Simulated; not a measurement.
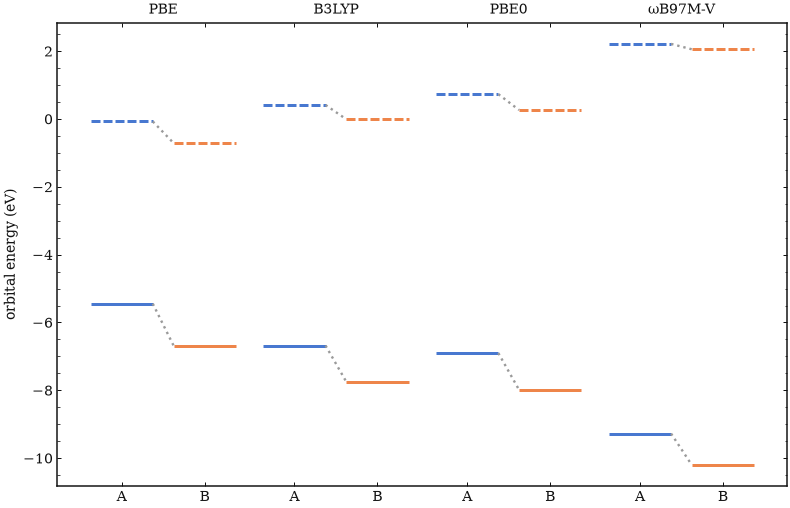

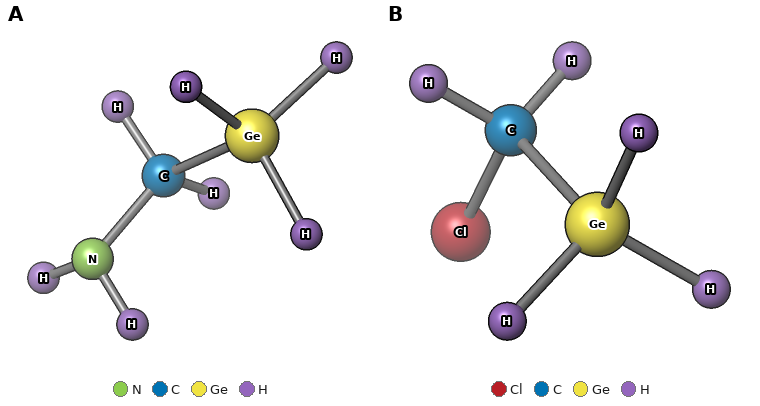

One change: A, CH₇GeN (SMILES N[CH2][GeH3]), becomes B, CH₅ClGe (SMILES Cl[CH2][GeH3]). NH₂ on C is replaced by Cl. HOMO (solid) and LUMO (dashed) computed in def2-TZVPP at PBE0-D4/def2-TZVP geometries, both minima by their frequencies, gas phase. Empty levels above zero depend strongly on the basis.

### What does the change do to HOMO and LUMO?

PBE: the HOMO falls by 1.23 eV, the LUMO falls by 0.64 eV, and the separation goes from 5.37 to 5.97 eV. B3LYP: the HOMO falls by 1.07 eV, the LUMO falls by 0.42 eV, and the separation goes from 7.09 to 7.74 eV. PBE0: the HOMO falls by 1.09 eV, the LUMO falls by 0.47 eV, and the separation goes from 7.63 to 8.25 eV. ωB97M-V: the HOMO falls by 0.93 eV, the LUMO falls by 0.16 eV, and the separation goes from 11.49 to 12.26 eV.

### Do the functionals agree on the effect?

They agree on the direction for both levels; the HOMO shift lies between −1.23 and −0.93 eV and the LUMO shift between −0.64 and −0.16 eV, while the separations themselves differ by up to 6.3 eV between functionals.
